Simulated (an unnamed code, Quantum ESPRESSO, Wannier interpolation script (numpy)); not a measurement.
# free-standing square Ni monolayer, spacing 2.629 A: anomalous Hall and Nernst conductivities from Wannier functions, part 2 of 2

Aim: the intrinsic anomalous Hall and Nernst conductivities of free-standing square Ni monolayer, spacing 2.629 A, and how far they are converged.

unnamed code; PBE, plane waves, spinors with spin–orbit coupling; Wannier interpolation.

So far. Step 2 (Self-consistent run): The run ends ferromagnetic, in the typed pattern.

### Step 4. Sums over the zone

Level of this step: Wannier interpolation of PBE plane-wave DFT on spinors with spin-orbit coupling, norm-conserving fully relativistic potentials; rigid bands, intrinsic parts; majority spin along the axis (Wannier interpolation script (numpy)).

Now the model is summed over the zone. Several meshes show the convergence; the finer ones use the symmetry of the state to skip equivalent points.

A script picks the subspace from the projections, lowers the spread by a short descent, and takes spin and orbital operators from the orthonormalised projections. Pairs of states closer than 0.02 eV are damped in the spin and orbital sums (the key broadening serves the optics alone). Meshes are rounded to multiples of the Wannier mesh, and the results are averaged over the point group, which imposes its zeros and equalities. The tops of the windows are set anew from the energies on the Wannier mesh. The cell holds 14.0 Å along the normal, vacuum included. Logs give S/cm of that cell; tables and results give the sheet's conductance, and components with a current or field along the normal have no meaning. The axis is that of the majority spin, which the programs print as a positive magnetization.

Contents of berry.in:

```
seed = w
model = projections
fermi_energy = -2.31593
temperature = 200
threads = 2
electrons = 10
moments = -0.000 -0.000 0.988
meshes = 60 60 1  135 135 1  200 200 1
reduce_mesh = true
outer_window = -6.74 35.18
frozen_window = -6.74 0.68
subspace_iterations = 15
spread_steps = 150
start = atomic
broadening = 0.2
plane = -0.5 -0.5 -0.0  1 0 0  0 1 0
plane_points = 61
node_window = 0.2
node_mesh = 14
tight_binding_limit = true
bands_file = bands.tsv
path = 0 0 0  0 0.5 0  0.5 0.5 0  0 0 0
check_window = 1.5
```

Command:

```sh
python berry.py berry.in
```

Log:

```text
Wannier interpolation of Berry-phase quantities

 bands 118, functions 18, k-points 25 (5 5 1), neighbours 6
 states in the outer window: 100 to 109; frozen: 10 to 14
 subspace: Omega_I = 12.4770 A^2 after 15 iterations; least singular value of the projections 1.46e-01; spread descent 43 steps; share on the trial orbitals 0.9614
 total spread 19.9278 A^2
   n      centre (A)                     spread (A^2)
   1    0.0000    0.0000    7.0001     1.6802
   2    0.0000    0.0000    6.9998     1.6969
   3    0.0000    0.0000    6.9999     2.4906
   4    0.0000    0.0000    7.0002     2.5184
   5    0.0000    0.0000    7.0000     1.7314
   6    0.0000    0.0000    7.0000     1.7586
[...]
sums are averaged over 16 operations of the point group (8 with time reversal)
 Fermi level of the model for 10 electrons at 200 K: -2.3184 eV (-2 meV from the typed one)

 bands on the path within 1.5 eV of the Fermi level: miss against the run's own, r.m.s. 8.1 meV, largest 54 meV (686 levels)
 model ready after 2 s

 anomalous Hall conductivity at the Fermi level (S/cm)
   mesh            T = 0: yz          zx          xy    |  T: yz          zx          xy       seconds   points summed
   60   60    1          0.0         0.0       212.3  |         0.0         0.0       212.7       0.9      3600
  135  135    1          0.0         0.0       211.7  |         0.0         0.0       212.2       0.7      2625
  200  200    1          0.0         0.0       210.3  |         0.0         0.0       211.9       1.4      5775
 mesh 60 60 1: spin Hall z:xy x:yz y:zx      91.6       0.6       2.5; orbital      83.2     -89.5    -280.2; Nernst   0.000   0.000   0.071
 mesh 135 135 1: spin Hall z:xy x:yz y:zx      91.9       0.6       2.5; orbital      81.7     -89.6    -279.5; Nernst   0.000   0.000   0.054
 mesh 200 200 1: spin Hall z:xy x:yz y:zx      91.7       0.6       2.5; orbital      82.9     -89.5    -279.4; Nernst   0.000   0.000   0.058
 without the off-diagonal position elements, mesh 135 135 1, at T:         0.0         0.0       210.4
 largest part removed by the averaging on the shifted mesh 60 60 1 (noise of model and mesh): ahc 0, shc 0, ohc 7

 at the Fermi level, T = 200 K: states below 10.000, density of states 2.984 /eV a cell
 anomalous Nernst conductivity yz zx xy (A/(m K)):     0.000     0.000     0.058
 plasma energies xx yy zz (eV):    3.264    3.264    0.000
 spin moment of the model (muB):    0.000    0.000    0.985
 orbital moment about the atoms (muB):   0.0000   0.0000   0.1496
 spin Hall conductivity ((hbar/e) S/cm); rows current, columns field
   x         0.0        0.0        0.0
             0.0        0.0        0.6
             0.0       -2.5        0.0
   y         0.0        0.0       -0.6
             0.0        0.0        0.0
             2.5        0.0        0.0
   z         0.0       91.7        0.0
           -91.7        0.0        0.0
             0.0        0.0        0.0
 orbital (atom-centred) Hall conductivity ((hbar/e) S/cm); rows current, columns field
   x         0.0        0.0        0.0
             0.0        0.0      -89.5
             0.0      279.4        0.0
   y         0.0        0.0       89.5
             0.0        0.0        0.0
          -279.4        0.0        0.0
   z         0.0       82.9        0.0
           -82.9        0.0        0.0
             0.0        0.0        0.0
[...]
curvature map on 61 x 61 points: largest |Omega| x y z (A^2)        0.0        0.0       57.9

 touching points of neighbouring bands within 0.2 eV: 16 found (0 s; the search isn't exhaustive)
    k (fractional)              lower band  E-EF (eV)  Chern number
  -0.1412  -0.1272   0.0000       11       0.081 line or unresolved
   0.1034  -0.1372   0.0000       11       0.117 line or unresolved
  -0.1372   0.1034   0.0000       11       0.117 line or unresolved
  -0.2056   0.2351   0.0000       11      -0.093 line or unresolved
   0.2351  -0.2056   0.0000       11      -0.093 line or unresolved
   0.1187   0.1410   0.0000       11       0.092 line or unresolved
   0.2071   0.2322   0.0000       11      -0.094 line or unresolved
  -0.2229  -0.2129   0.0000       11      -0.096 line or unresolved
  -0.3133  -0.1589   0.0000       11       0.028 line or unresolved
  -0.1589  -0.3133   0.0000       11       0.028 line or unresolved
  -0.4989   0.2395   0.0000        9      -0.163 line or unresolved
   0.2395  -0.4988   0.0000        9      -0.163 line or unresolved
   0.3669   0.0992   0.0000       11       0.188 line or unresolved
   0.0992   0.3669   0.0000       11       0.188 line or unresolved
  -0.2420  -0.4555   0.0000        9      -0.172 line or unresolved
  -0.4556  -0.2420   0.0000        9      -0.172 line or unresolved

 done after 6 s
```

Elapsed: 6.7 s, on 2 threads of Arm Neoverse V2, shared host; peak memory 0.21 GiB; 10 s of CPU time.

The model follows the run's bands within 1.5 eV of the Fermi energy to 8.1 meV r.m.s. and 54 meV at worst, inside the 50 and 400 meV that were set as limits.

Wannier model against the run's bands. The electronic bands at the labelled points (eV, zero at the Fermi level of the self-consistent run; # counts the bands kept):

```csv
point,#6,#7,#8,#9,#10,#11,#12,#13
Γ,-1.23,-1.11,-0.97,-0.79,0.17,0.26,0.29,1.48
X,-1.05,-0.84,-0.32,-0.28,0.31,1.40,1.46,3.16
M,-0.60,-0.56,-0.41,-0.10,0.59,6.32,6.35,6.46
Γ,-1.23,-1.11,-0.97,-0.79,0.17,0.26,0.29,1.48
```

The same for DFT:

```csv
point,#6,#7,#8,#9,#10,#11,#12,#13
Γ,-1.23,-1.11,-0.98,-0.79,0.17,0.26,0.29,1.48
X,-1.06,-0.85,-0.32,-0.28,0.31,1.44,1.48,3.04
M,-0.60,-0.56,-0.41,-0.10,0.60,6.01,6.05,6.14
Γ,-1.23,-1.11,-0.98,-0.79,0.17,0.26,0.29,1.48
```

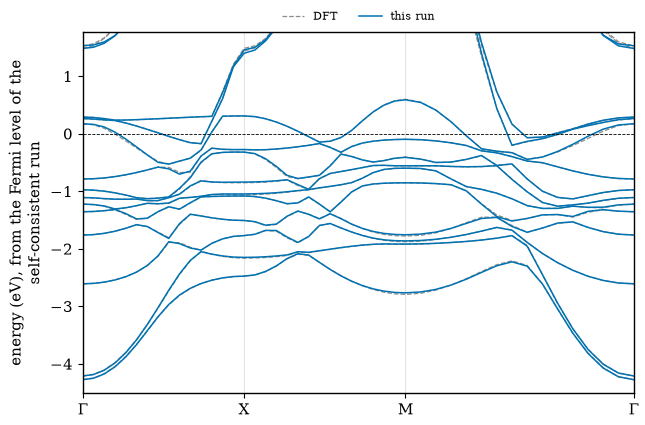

Electronic bands along the path; dashed: DFT.

On the meshes from coarse to fine the Hall conductance at 200 K reads 0.769, 0.767 and 0.766 e²/h. The last step changes it by under 1 %, so at the Fermi energy the sum has settled for this model.

On the meshes from coarse to fine the spin Hall component z:xy at 200 K reads 0.331, 0.332 and 0.331 (hbar/e) e²/h. The last step changes it by under 1 %, so at the Fermi energy the sum has settled for this model.

T = 200 K, mesh [200, 200, 1]. Table of anomalous Hall conductivity, xy by shift of the Fermi energy, zero at the neutral filling:

```csv
shift of the Fermi energy (eV),"anomalous Hall conductivity, xy (e²/h)"
-1.50,-0.541
-1.25,-1.79
-1.00,-1.68
-0.75,-0.455
-0.50,0.297
-0.25,1.09
0.00,0.766
0.25,0.547
0.50,0.112
0.75,0.071
1.00,0.048
1.25,0.035
1.50,0.025
```

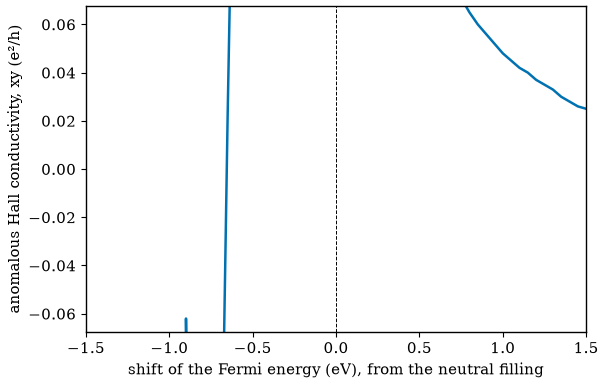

Anomalous Hall conductivity, xy, plotted against shift of the Fermi energy.

T = 200 K, mesh [200, 200, 1]. The spin Hall conductivity, z:xy by shift of the Fermi energy, zero at the neutral filling:

```csv
shift of the Fermi energy (eV),"spin Hall conductivity, z:xy ((hbar/e) e²/h)"
-1.4,0.414
-1.2,-0.252
-1.0,-0.974
-0.8,0.017
-0.6,0.145
-0.4,0.464
-0.2,0.681
0.0,0.331
0.2,0.254
0.4,0.079
0.6,0.0730
0.8,0.058
1.0,0.047
1.2,0.0390
1.4,0.0310
```

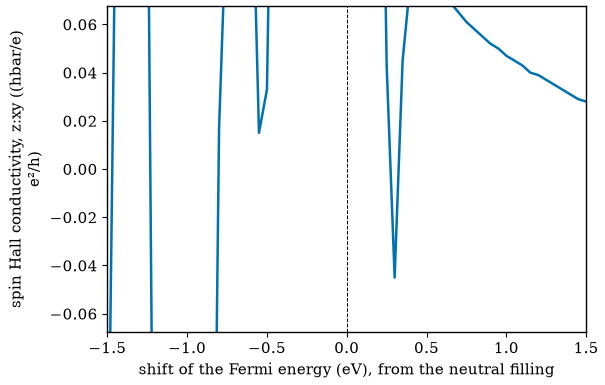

Spin Hall conductivity, z:xy against shift of the Fermi energy.

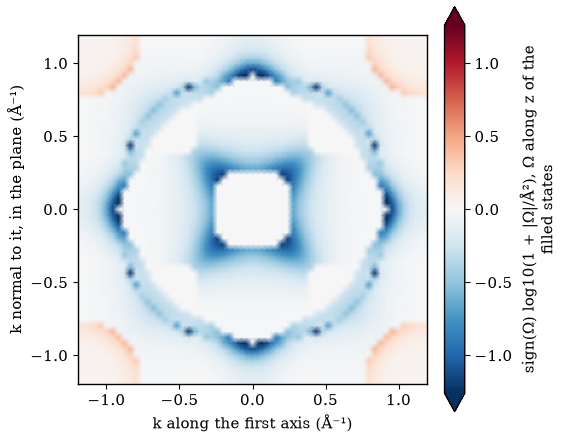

Sign(Ω) log10(1 + |Ω|/Å²), Ω along z of the filled states over k along [1.0, 0.0, 0.0] and k along [0.0, 1.0, 0.0].

### Step 5. A second gauge

The Hall conductivity doesn't hang on the choice of functions if both span the same states, so a second set is a check.

Contents of berry.in:

```
seed = w
model = tb_file
fermi_energy = -2.31593
temperature = 200
threads = 2
electrons = 10
moments = -0.000 -0.000 0.988
meshes = 60 60 1  135 135 1
all_quantities = false
reduce_mesh = true
bands_file = bands.tsv
path = 0 0 0  0 0.5 0  0.5 0.5 0  0 0 0
check_window = 1.5
```

Command:

```sh
python berry.py berry.in
```

Log:

```text
Wannier interpolation of Berry-phase quantities

 model read from w_tb: 18 functions, 25 lattice vectors, mesh 5 5 1
 total spread 16.0702 A^2
   n      centre (A)                     spread (A^2)
   1   -0.0015    0.0013    6.1841     1.3711
   2    0.0029   -0.0032    6.1709     1.3748
   3    0.0016   -0.0015    7.8159     1.3711
   4   -0.0029    0.0031    7.8291     1.3748
   5    0.0000    0.0000    7.0000     0.4504
   6    0.0000    0.0000    7.0000     0.4896
[...]
sums are averaged over 16 operations of the point group (8 with time reversal)
 Fermi level of the model for 10 electrons at 200 K: -2.3150 eV (+1 meV from the typed one)

 bands on the path within 1.5 eV of the Fermi level: miss against the run's own, r.m.s. 10.5 meV, largest 65 meV (688 levels)
 model ready after 0 s

 anomalous Hall conductivity at the Fermi level (S/cm)
   mesh            T = 0: yz          zx          xy    |  T: yz          zx          xy       seconds   points summed
   60   60    1          0.0         0.0       204.2  |         0.0         0.0       204.5       0.4      3600
  135  135    1          0.0         0.0       203.3  |         0.0         0.0       205.3       0.3      2625
 largest part removed by the averaging on the shifted mesh 60 60 1 (noise of model and mesh): ahc 0

 at the Fermi level, T = 200 K: states below 10.002, density of states 2.909 /eV a cell
 anomalous Nernst conductivity yz zx xy (A/(m K)):     0.000     0.000     0.047

[...]
done after 1 s
```

Elapsed: 1.1 s, on 2 threads; peak memory 0.08 GiB; 1.8 s of CPU time.

Numbers from this step:

| Property | Result |
| --- | --- |
| miss along the path near the Fermi energy, r.m.s. | 0.01046 eV |
| total spread | 16.07 Å² |

On the same mesh the Hall value goes from 0.767 to 0.742 e²/h, a change of 3.3 %, so on this mesh it hardly hangs on this choice. The Nernst value goes from 0.075 to 0.067 nA/K.

### Step 6. Another try

One choice of the model is changed to see whether the results hang on it: a long subspace iteration.

Contents of berry.in:

```
seed = w
model = projections
fermi_energy = -2.31593
temperature = 200
threads = 2
electrons = 10
moments = -0.000 -0.000 0.988
meshes = 60 60 1  135 135 1
reduce_mesh = true
outer_window = -6.74 35.18
frozen_window = -6.74 0.68
spread_steps = 150
start = atomic
broadening = 0.2
subspace_iterations = 120
bands_file = bands.tsv
path = 0 0 0  0 0.5 0  0.5 0.5 0  0 0 0
check_window = 1.5
```

Command:

```sh
python berry.py berry.in
```

Log:

```text
Wannier interpolation of Berry-phase quantities

 bands 118, functions 18, k-points 25 (5 5 1), neighbours 6
 states in the outer window: 100 to 109; frozen: 10 to 14
 subspace: Omega_I = 12.4642 A^2 after 46 iterations; least singular value of the projections 1.46e-01; spread descent 150 steps; share on the trial orbitals 0.9590
 total spread 15.7668 A^2
   n      centre (A)                     spread (A^2)
   1    0.0059   -0.0126    7.7961     1.3069
   2    0.0129    0.0129    6.1921     1.3224
   3    0.0083   -0.0129    6.2035     1.3151
   4    0.0137    0.0174    7.8091     1.3163
   5    0.3905    0.3838    7.0012     0.9731
   6    0.3842   -0.4038    7.0005     0.9753
[...]
sums are averaged over 16 operations of the point group (8 with time reversal)
 Fermi level of the model for 10 electrons at 200 K: -2.3183 eV (-2 meV from the typed one)

 bands on the path within 1.5 eV of the Fermi level: miss against the run's own, r.m.s. 8.7 meV, largest 58 meV (686 levels)
 model ready after 5 s

 anomalous Hall conductivity at the Fermi level (S/cm)
   mesh            T = 0: yz          zx          xy    |  T: yz          zx          xy       seconds   points summed
   60   60    1          0.0         0.0       212.7  |         0.0         0.0       214.2       0.9      3600
  135  135    1          0.0         0.0       212.8  |         0.0         0.0       206.0       0.6      2625
 mesh 60 60 1: spin Hall z:xy x:yz y:zx      92.3       0.7       2.6; orbital      76.7     -95.8    -314.9; Nernst   0.000   0.000   0.066
 mesh 135 135 1: spin Hall z:xy x:yz y:zx      92.5       0.7       2.6; orbital      74.8     -95.9    -314.3; Nernst   0.000   0.000   0.243
 largest part removed by the averaging on the shifted mesh 60 60 1 (noise of model and mesh): ahc 0, shc 2, ohc 12

 at the Fermi level, T = 200 K: states below 10.002, density of states 2.976 /eV a cell
 anomalous Nernst conductivity yz zx xy (A/(m K)):     0.000     0.000     0.243
 plasma energies xx yy zz (eV):    3.262    3.262    0.000
 spin moment of the model (muB):    0.000    0.000    0.984
 orbital moment about the atoms (muB):   0.0000   0.0000   0.1492
 spin Hall conductivity ((hbar/e) S/cm); rows current, columns field
   x         0.0        0.0        0.0
             0.0        0.0        0.7
             0.0       -2.6        0.0
   y         0.0        0.0       -0.7
             0.0        0.0        0.0
             2.6        0.0        0.0
   z         0.0       92.5        0.0
           -92.5        0.0        0.0
             0.0        0.0        0.0
 orbital (atom-centred) Hall conductivity ((hbar/e) S/cm); rows current, columns field
   x         0.0        0.0        0.0
             0.0        0.0      -95.9
             0.0      314.3        0.0
   y         0.0        0.0       95.9
             0.0        0.0        0.0
          -314.3        0.0        0.0
   z         0.0       74.8        0.0
           -74.8        0.0        0.0
             0.0        0.0        0.0
[...]
done after 6 s
```

The job ended after 6.5 s (2 threads; peak memory 0.21 GiB).

Read from the output:

```yaml
gauge_invariant_spread: 12.46 Å²
miss_along_the_path_near_the_fermi_energy_r_m_s: 0.008702 eV
miss_along_the_path_near_the_fermi_energy_largest: 0.05825 eV
total_spread: 15.77 Å²
```

On the same mesh the Hall value goes from 0.767 to 0.744 e²/h, a change of 2.9 %, so on this mesh it hardly hangs on this choice. The Nernst value goes from 0.075 to 0.34 nA/K.

### Step 7. A variant

The frozen window is ended under the Fermi energy on purpose, to show what it protects.

berry.in, as its differences from that of step 6:

```diff
@@ -10,3 +10,3 @@
 outer_window = -6.74 35.18
-frozen_window = -6.74 0.68
+subspace_iterations = 15
 spread_steps = 150
@@ -14,3 +14,3 @@
 broadening = 0.2
-subspace_iterations = 120
+frozen_window = -6.74 -2.82
 bands_file = bands.tsv
```

Command:

```sh
python berry.py berry.in
```

Log:

```text
Wannier interpolation of Berry-phase quantities

 bands 118, functions 18, k-points 25 (5 5 1), neighbours 6
 states in the outer window: 100 to 109; frozen: 7 to 9
 subspace: Omega_I = 10.8047 A^2 after 15 iterations; least singular value of the projections 1.46e-01; spread descent 150 steps; share on the trial orbitals 0.9423
 total spread 14.0829 A^2
   n      centre (A)                     spread (A^2)
   1   -0.0874    0.0699    7.7481     0.9508
   2   -0.0233   -0.0228    6.2472     0.9335
   3   -0.0871    0.0695    6.2512     0.9513
   4   -0.0232   -0.0227    7.7531     0.9336
   5    0.4977    0.2727    7.0003     0.9594
   6    0.4127   -0.3920    6.9999     0.9435
[...]
sums are averaged over 16 operations of the point group (8 with time reversal)
 Fermi level of the model for 10 electrons at 200 K: -2.2443 eV (+72 meV from the typed one)

 bands on the path within 1.5 eV of the Fermi level: miss against the run's own, r.m.s. 128.1 meV, largest 1260 meV (661 levels)
 model ready after 3 s

 anomalous Hall conductivity at the Fermi level (S/cm)
   mesh            T = 0: yz          zx          xy    |  T: yz          zx          xy       seconds   points summed
   60   60    1          0.0         0.0       226.4  |         0.0         0.0       228.5       0.9      3600
  135  135    1          0.0         0.0       229.2  |         0.0         0.0       229.7       0.6      2625
 mesh 60 60 1: spin Hall z:xy x:yz y:zx      95.9       0.9       4.7; orbital      75.4    -130.0    -279.0; Nernst   0.000   0.000   0.194
 mesh 135 135 1: spin Hall z:xy x:yz y:zx      96.6       0.9       4.5; orbital      72.3    -130.0    -278.9; Nernst   0.000   0.000   0.131
 largest part removed by the averaging on the shifted mesh 60 60 1 (noise of model and mesh): ahc 0, shc 3, ohc 8

 at the Fermi level, T = 200 K: states below 9.998, density of states 3.096 /eV a cell
 anomalous Nernst conductivity yz zx xy (A/(m K)):     0.000     0.000     0.131
 plasma energies xx yy zz (eV):    3.256    3.256    0.000
 spin moment of the model (muB):    0.000    0.000    0.947
 orbital moment about the atoms (muB):   0.0000   0.0000   0.1483
 spin Hall conductivity ((hbar/e) S/cm); rows current, columns field
   x         0.0        0.0        0.0
             0.0        0.0        0.9
             0.0       -4.5        0.0
   y         0.0        0.0       -0.9
             0.0        0.0        0.0
             4.5        0.0        0.0
   z         0.0       96.6        0.0
           -96.6        0.0        0.0
             0.0        0.0        0.0
 orbital (atom-centred) Hall conductivity ((hbar/e) S/cm); rows current, columns field
   x         0.0        0.0        0.0
             0.0        0.0     -130.0
             0.0      278.9        0.0
   y         0.0        0.0      130.0
             0.0        0.0        0.0
          -278.9        0.0        0.0
   z         0.0       72.3        0.0
           -72.3        0.0        0.0
             0.0        0.0        0.0
[...]
done after 4 s
```

Wall time 4.5 s (2 threads); peak memory 0.21 GiB; 6.1 s of CPU time.

Read from the output:

```
gauge-invariant spread                             : 10.80 Å²
miss along the path near the Fermi energy, r.m.s.  : 0.1281 eV
miss along the path near the Fermi energy, largest : 1.260 eV
total spread                                       : 14.08 Å²
```

The miss along the path goes from 8.1 to 128 meV r.m.s. This model isn't held to the run's states at the Fermi energy, so its sums don't count.

### Step 8. A check by hand

The log gives 211.9 S/cm for a cell 14.00 Å high. A sheet's conductance is that value times the height: 211.9 S/cm × 14.00×10⁻⁸ cm = 2.967×10⁻⁵ S. One quantum is e²/h = 3.874×10⁻⁵ S, so the sheet carries 0.766 e²/h, whatever the vacuum.

### Step 9. Results

| Quantity | Value |
| --- | --- |
| state | ferromagnetic |
| anomalous Hall conductivity at 200 K, σ_xy | 0.766 e²/h |
| anomalous Nernst conductivity at 200 K | 0.081 nA/K, in doubt |
| spin Hall conductivity z:xy (spin:current,field) at 200 K | 0.331 (hbar/e) e²/h |
| Wannier functions | 18, miss along the path 8.1 meV r.m.s. near the Fermi energy |

**Reading.** At 200 K the intrinsic Hall conductivity of the sheet is 0.766 e²/h. The spin Hall conductivity z:xy is 0.331 (hbar/e) e²/h. Two sets of Wannier functions give Hall values 3.3 % apart on the same mesh. In doubt: the Nernst value (on a common mesh another Wannier model of this state gives 0.341 against 0.0755 for one component). A shift of the Fermi energy by ±0.1 eV moves the largest component between 0.766 and 1.06 e²/h. Leaving out the off-diagonal position elements (the tight-binding limit) moves the Hall vector by 0.84 %. The curvature on the map reaches about 58 Å². In the results only the spin Hall component with the spin along the moments is given; where spin–orbit splittings are small, it also hangs on the damping of close pairs (0.02 eV here). Only the intrinsic part is computed; wherever there are carriers, scattering adds side-jump and skew parts of either sign. The typed magnetic state was kept; it was not shown to be the lowest, and a real sample may order otherwise. The atoms were not relaxed.

[Logs and program files are shortened in this print: banners, set-up blocks, solver, clock and traceback lines can be left out without a mark of their own.]

[Logs are printed without paths, hosts, clocks, repeated set-up lines and the standing remarks that a program may print on its own settings, such as how far it seeks lower states.]

[Hosts, paths, dates, database ids (printed as entryN), source tags and the programs' standing remarks are cut or masked in the printed files.]

[Where a cell is said to come from a database of computed structures, the database is the Materials Project.]

[Lattice constants of own cells that a recipe calls measured were typed without a cited source.]

[This study's Quantum ESPRESSO runs used version 7.5.]
